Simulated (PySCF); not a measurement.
# Run report: CH3AlN (charge −1), property calculation

- system: CH3AlN, charge −1, SMILES [H][Al-]([H])([H])[C]#N
- method: HF/6-311G*, RHF, dispersion D4, ddCOSMO solvent pyridine (PySCF 2.14.0)

The geometry comes from this level: GFN2-xTB.

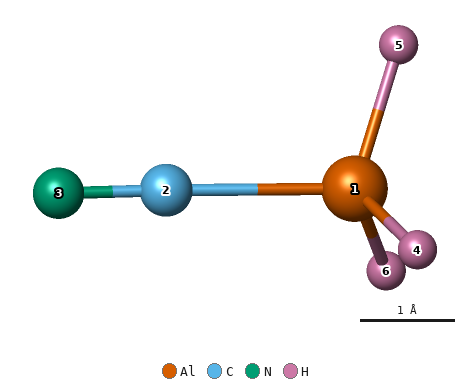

Figure 1. The structure (ball-and-stick view, seen on its broad side; atoms are numbered from 1 in the order of the input). Sticks mark near contacts. Bond lengths as drawn: Al–C 2.03 Å, Al–H 1.61 to 1.62 Å and C–N 1.16 Å.

Input file (job.py):
```python
import numpy
from pyscf import gto, scf, lo, solvent

system = gto.M(
    atom='''
Al  -0.006940   0.007910  -0.620420
C    0.003570  -0.008410   1.405440
N    0.029370  -0.033690   2.563760
H    1.527250   0.022600  -1.121070
H   -0.786890   1.336660  -1.107190
H   -0.766370  -1.325080  -1.120530
''',
    basis='6-311g*',
    spin=0,
    charge=-1,
    max_memory=1860,
    verbose=3,
)

mf = scf.RHF(system)
mf = mf.ddCOSMO()
mf.with_solvent.eps = 12.978  # pyridine
mf.disp = 'd4'
mf.kernel()

energy = mf.e_tot
print('E = %.10f Eh' % energy)
dip = mf.dip_moment()
pop, q = mf.mulliken_pop()
quad = mf.quad_moment()
occ = mf.mo_coeff[:, mf.mo_occ > 0]
iaos = lo.vec_lowdin(lo.iao.iao(system, occ), mf.get_ovlp())
c = iaos.T @ mf.get_ovlp() @ occ
pop_iao, q_iao = scf.hf.mulliken_pop(lo.iao.reference_mol(system), (c * mf.mo_occ[mf.mo_occ > 0]) @ c.T, numpy.eye(c.shape[0]), verbose=0)
print('IAO charges', numpy.round(q_iao, 4))
```

Run on 1 thread of Arm Neoverse V2, 24 GiB of memory available, shared host.

Command:
```bash
OMP_NUM_THREADS=1 python job.py
```

What the program printed:
```
converged SCF energy = -336.141755722927
E = -336.1417557229 Eh

WARN: System has nonzero charge -1; the dipole moment is origin-dependent.
Location of origin: [0. 0. 0.]

Dipole moment(X, Y, Z, Debye): -0.03970,  0.03689, -1.96898
 ** Mulliken pop  **
pop of  0 Al 1s           0.78986
pop of  0 Al 2s           1.18277
pop of  0 Al 3s           0.98346
pop of  0 Al 4s           1.00997
pop of  0 Al 5s           0.63941
pop of  0 Al 6s           0.14832
pop of  0 Al 2px          0.70656
pop of  0 Al 2py          0.70655
pop of  0 Al 2pz          0.70283
pop of  0 Al 3px          1.27323
pop of  0 Al 3py          1.27323
pop of  0 Al 3pz          1.27570
pop of  0 Al 4px          0.21756
pop of  0 Al 4py          0.21747
pop of  0 Al 4pz          0.17415
pop of  0 Al 5px          0.26134
pop of  0 Al 5py          0.26150
pop of  0 Al 5pz          0.11902
pop of  0 Al 6px          0.02356
pop of  0 Al 6py          0.02378
pop of  0 Al 6pz          0.01279
pop of  0 Al 3dxy         0.04287
pop of  0 Al 3dyz         0.01844
pop of  0 Al 3dz^2        0.06547
pop of  0 Al 3dxz         0.01876
pop of  0 Al 3dx2-y2      0.04260
pop of  1 C 1s            1.10409
pop of  1 C 2s            0.88957
pop of  1 C 3s            0.79426
pop of  1 C 4s            0.65734
pop of  1 C 2px           0.14141
pop of  1 C 2py           0.14142
pop of  1 C 2pz           0.28210
pop of  1 C 3px           0.36983
pop of  1 C 3py           0.36987
pop of  1 C 3pz           0.58572
pop of  1 C 4px           0.32817
pop of  1 C 4py           0.32813
pop of  1 C 4pz           0.16508
pop of  1 C 3dxy          0.00004
pop of  1 C 3dyz          0.02283
pop of  1 C 3dz^2         0.01386
pop of  1 C 3dxz          0.02284
pop of  1 C 3dx2-y2       0.00003
pop of  2 N 1s            1.09508
pop of  2 N 2s            0.89972
pop of  2 N 3s            0.91047
pop of  2 N 4s            0.82513
pop of  2 N 2px           0.19321
pop of  2 N 2py           0.19318
pop of  2 N 2pz           0.31512
pop of  2 N 3px           0.47576
pop of  2 N 3py           0.47569
pop of  2 N 3pz           0.66876
pop of  2 N 4px           0.44928
pop of  2 N 4py           0.44928
pop of  2 N 4pz           0.44075
pop of  2 N 3dxy          0.00001
pop of  2 N 3dyz          0.01221
pop of  2 N 3dz^2         0.01370
pop of  2 N 3dxz          0.01221
pop of  2 N 3dx2-y2       0.00001
pop of  3 H 1s            0.23370
pop of  3 H 2s            0.60722
pop of  3 H 3s            0.54648
pop of  4 H 1s            0.23345
pop of  4 H 2s            0.60716
pop of  4 H 3s            0.54733
pop of  5 H 1s            0.23373
pop of  5 H 2s            0.60717
pop of  5 H 3s            0.54638
 ** Mulliken atomic charges  **
charge of    0Al =      0.80879
charge of    1C =     -0.21660
charge of    2N =     -0.42957
charge of    3H =     -0.38739
charge of    4H =     -0.38795
charge of    5H =     -0.38728
Traceless quadrupole moment (Debye*A):

IAO charges [ 0.4806 -0.1605 -0.3759 -0.3148 -0.3147 -0.3147]
```

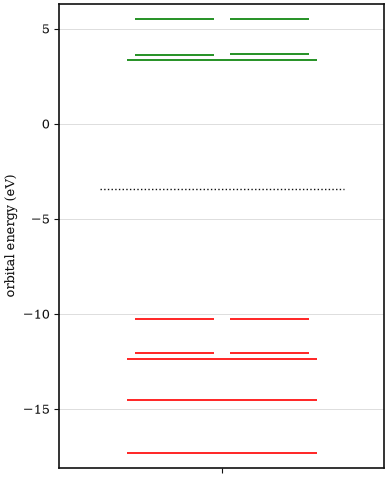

Figure 2. Orbital energies near the frontier; the dotted line parts filled from empty levels, and levels within 0.02 eV of each other stand side by side. Highest filled −10.27 eV, lowest empty 3.38 eV, 13.65 eV apart.

Key numbers:

- outcome: converged
- total energy: −336.141756 hartree
- dispersion energy: −0.013957 hartree
- solvation energy: −0.075830 hartree
- basis functions: 71
- HOMO: −10.27 eV
- LUMO: 3.38 eV
- wall time: 4.5 s
- peak memory: 0.26 GiB
